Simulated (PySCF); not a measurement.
# Single-point calculation, with input and output: CH$_{3}$I

- system: CH$_{3}$I, multiplicity 3
- method: revPBE/def2-SVPD, UKS, core potentials def2-svp (PySCF 2.14.0)

The geometry is that of the parent species in another charge or spin state. The geometry comes from this level: PBE0-D4/def2-TZVP.

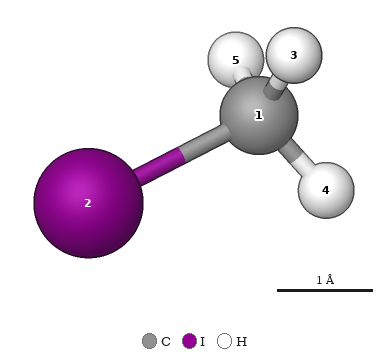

The structure as given in the input (ball-and-stick view, seen at a tilt; atoms are numbered from 1 in the order of the input). Bond lengths as drawn: C–H 1.09 Å and C–I 2.13 Å.

Input file (input.py):
```python
from pyscf import gto, dft

mol = gto.M(
    atom='''
C     -0.044100    -0.162730     0.153180
I      0.368060     1.358130    -1.278460
H      0.760650    -0.889590     0.103440
H     -0.088230     0.307420     1.130650
H     -0.996380    -0.613220    -0.108810
''',
    spin=2,
    verbose=3,
    ecp={'I': 'def2-svp'},
    max_memory=1860,
    basis='def2-svpd',
)

mf = dft.UKS(mol)
mf.xc = 'revpbe'
mf.grids.level = 5
mf.conv_tol = 1e-10
mf.kernel()
if not mf.converged:
    mf = mf.newton().run(mf.mo_coeff, mf.mo_occ)

energy = mf.e_tot
print('Final energy', energy)
```

Run on 1 thread of Arm Neoverse V1, 24 GiB of memory available, shared host.

Launch command:
```bash
OMP_NUM_THREADS=1 python input.py
```

Log:
```
WARN: HOMO -0.693202945327357 >= LUMO -0.819338221134684

WARN: HOMO -0.0129032966670231 >= LUMO -0.0208974889338919

WARN: HOMO -0.115136457690907 >= LUMO -0.160626408963344

WARN: HOMO -0.173392195793324 >= LUMO -0.288526560470175

WARN: HOMO -0.0664002996567277 >= LUMO -0.223131105322603

WARN: HOMO -0.0983638196513592 >= LUMO -0.264281853318814

WARN: HOMO -0.0804584489702851 >= LUMO -0.242053938590204

WARN: HOMO -0.0829562604472223 >= LUMO -0.24323480910871

WARN: HOMO -0.0829872332718349 >= LUMO -0.243151107626909

WARN: HOMO -0.0827154748152736 >= LUMO -0.242932004338666

WARN: HOMO -0.0827204348661539 >= LUMO -0.242937742428359

WARN: HOMO -0.0827446629955002 >= LUMO -0.242947713180821

WARN: HOMO -0.0827400834505685 >= LUMO -0.242937463603785

WARN: HOMO -0.082740095289175 >= LUMO -0.242938911292175

WARN: HOMO -0.0827403955099779 >= LUMO -0.242939481136436

WARN: HOMO -0.0827408285949236 >= LUMO -0.242939962721018

WARN: HOMO -0.0827410323916133 >= LUMO -0.242937952645457

WARN: HOMO -0.0827405324997574 >= LUMO -0.242940845551856

WARN: HOMO -0.0827404183553835 >= LUMO -0.2429391787795

WARN: HOMO -0.0827403663220139 >= LUMO -0.242938940448767

WARN: HOMO -0.082740480985958 >= LUMO -0.242939151703469

WARN: HOMO -0.0827401176834694 >= LUMO -0.242938689918991

WARN: HOMO -0.0827407487807399 >= LUMO -0.242938550174247

WARN: HOMO -0.0827409192419797 >= LUMO -0.242938817689989

WARN: HOMO -0.082738730522296 >= LUMO -0.242937439894694

WARN: HOMO -0.0827495205475106 >= LUMO -0.242917099745779

WARN: HOMO -0.0827433847659602 >= LUMO -0.242935901721045

WARN: HOMO -0.082742821090708 >= LUMO -0.242932406285274

WARN: HOMO -0.0827422267854594 >= LUMO -0.242933728447565

WARN: HOMO -0.0827413659983947 >= LUMO -0.242937687228248

WARN: HOMO -0.0827443078350463 >= LUMO -0.242930517805593

WARN: HOMO -0.0827416351721855 >= LUMO -0.242935314843389

WARN: HOMO -0.0827418058738285 >= LUMO -0.242934700883608

WARN: HOMO -0.0827444232154129 >= LUMO -0.24292585751416

WARN: HOMO -0.0827737322543101 >= LUMO -0.242832840764497

WARN: HOMO -0.0827462093762996 >= LUMO -0.24292104228357

WARN: HOMO -0.0827457677404428 >= LUMO -0.242922334275084

WARN: HOMO -0.0827434742104405 >= LUMO -0.242929607527406

WARN: HOMO -0.0827436318943437 >= LUMO -0.242929386764647

WARN: HOMO -0.0827411489309018 >= LUMO -0.242937764581641

WARN: HOMO -0.0827407489957039 >= LUMO -0.242938664990594

WARN: HOMO -0.0827403867168837 >= LUMO -0.242939976172517

WARN: HOMO -0.0827404174156641 >= LUMO -0.242939867515465

WARN: HOMO -0.0827403822303641 >= LUMO -0.242940035597958

WARN: HOMO -0.0827403575245 >= LUMO -0.242940000301688

converged SCF energy = -337.447978663234  <S^2> = 2.0025785  2S+1 = 3.0017185
Final energy -337.44797866323427
```

Summary:

```json
{"quantity": "outcome", "value": "converged"}
{"quantity": "total energy", "value": "−337.447979 hartree"}
{"quantity": "basis functions", "value": "79"}
{"quantity": "⟨S²⟩", "value": "2.003"}
{"quantity": "dipole moment", "value": "0.89 D"}
{"quantity": "wall time", "value": "55 s"}
{"quantity": "peak memory", "value": "0.4 GiB"}
```
